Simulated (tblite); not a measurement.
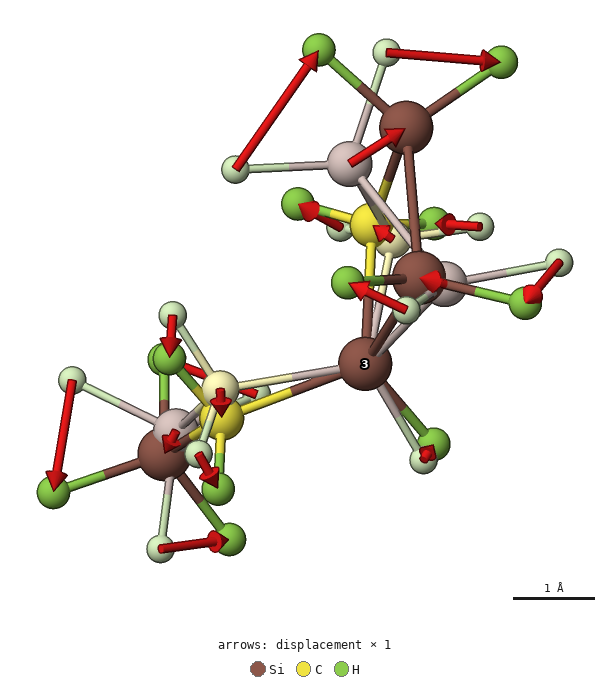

This is a relaxation of C₂H₁₂Si₄. The starting structure is drawn faded, the final one solid; red arrows show the displacements, at their true length. The two geometries are superimposed by the best rigid fit.

A ball-and-stick model, seen from a free direction.

Level of theory: tblite 0.8.0, GFN2-xTB geometry optimisation, gas phase. 

Question: Atoms of which element are displaced furthest, and by how much?

Answer: Hydrogen: up to 1.82 Å, against 0.84 Å for silicon.

Question: What did the optimiser do to the structure, and how much energy did it gain?

Answer: The energy falls by 1.369 eV in 189 geometry steps. An H atom moves most after the best rigid fit: 1.82 Å. Largest moves by element: H 1.82 Å, Si 0.84 Å, C 0.39 Å. Among the contacts that change: Si–Si 2.561 → 3.034 Å, Si–Si 2.200 → 2.345 Å, Si–Si 2.230 → 2.339 Å, C–Si 1.866 → 1.934 Å. Bond angles that change, for instance: Si–C–Si 86.5° → 103.4°, H–Si–H 117.1° → 103.3°, Si–Si–Si 70.6° → 80.8°. Groups turn about C–Si by about 40°, C–Si by about 40°, C–Si by about 35°.

Timing: the GFN2-xTB geometry optimisation behind this (18 atoms in its input) took 3 s of wall time on one thread of Arm Neoverse N1, with a peak memory of 0.18 GiB. The host was shared with other jobs, which can slow a run.
